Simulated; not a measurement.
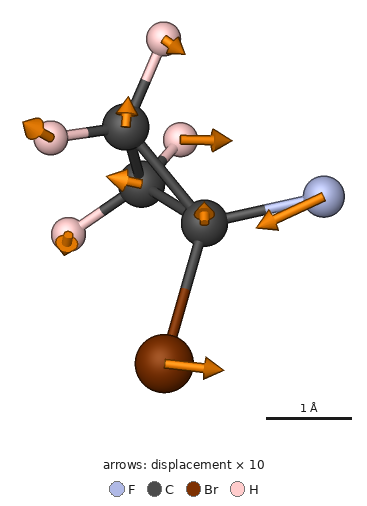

A relaxation of C$_{3}$H$_{4}$BrF (coarse preliminary run). The starting structure is drawn; orange arrows show the displacements, magnified 10 times. The two geometries are superimposed by the best rigid fit.

The picture is a ball-and-stick view, seen from a free direction.

The start comes from a force field.

These are results of RKS PBE-D4/def2-SVP, not measurements. (force threshold 0.03 eV/Å; at most 200 steps)

Question: What happened in the run?

Answer: The atom that moves furthest after the best rigid fit is the F atom (0.090 Å). Largest moves by element: F 0.090 Å, Br 0.072 Å, H 0.064 Å, C 0.045 Å. Some distances before and after: C–F 1.450 → 1.358 Å, C–H 1.038 → 1.102 Å, C–H 1.142 → 1.102 Å, Br–C 1.918 → 1.941 Å. Among the angles between lasting bonds that change: C–C–H 122.2° → 115.9°, C–C–H 113.3° → 118.5°, F–C–Br 115.9° → 111.3°. The energy falls by 8.27 kcal/mol in 4 accepted moves (5 points after the start). Largest force component: 2.7 eV/Å at the start, 0.0075 eV/Å at the end. The line search rejected the trial step at point 2 of the run, counted from 0.

Time and hardware: the run behind this (9 atoms in its input) needed 2.9 s on 4 threads of AMD EPYC 9R45. The command was `dft run in.yaml --threads 4 --pin off --events-out ev --progress --plain --max-ram 10444MiB`. The host was shared with other jobs. The program was a development build.
